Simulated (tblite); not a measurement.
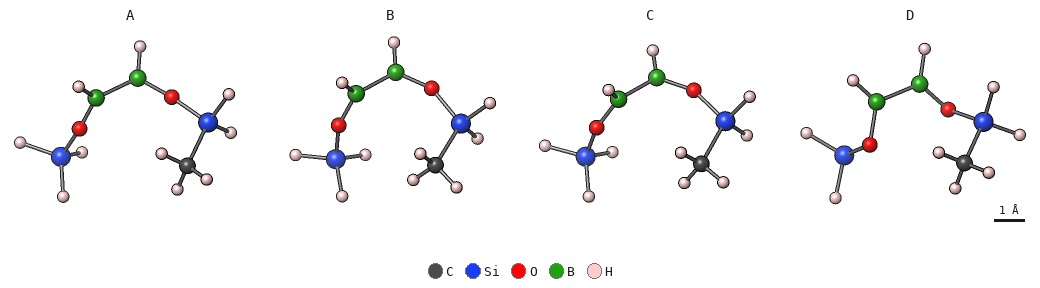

4 geometries from one relaxation of CH10B2O2Si2, in shuffled order. The picture is a ball-and-stick view, seen at a tilt.

Method: tblite, GFN2-xTB geometry optimisation, gas phase. 

> Order the frames from highest to lowest energy.

D, A, C, B. They are steps 0, 18, 95, 154, at +191.5 kJ/mol, +18.5 kJ/mol, +1.89 kJ/mol relative to the last. The energy falls by 191.5 kJ/mol in 154 geometry steps. An H atom moves most after the best rigid fit: 1.17 Å. Largest moves by element: H 1.17 Å, O 1.03 Å, B 0.42 Å, Si 0.41 Å, C 0.33 Å. Some distances before and after: B–O 1.468 → 1.329 Å, O–Si 1.734 → 1.616 Å, B–O 1.446 → 1.329 Å, C–H 1.121 → 1.086 Å. Among the angles between lasting bonds that change: B–O–Si 106.3° → 151.3°, Si–O–B 107.0° → 150.6°, O–Si–H 110.8° → 103.3°. Among other motions, groups turn about B–O by about 100°, B–O by about 95°, O–Si by about 80°. Cost: 1.1 s on 1 thread of Arm Neoverse V1, with other jobs on the host.
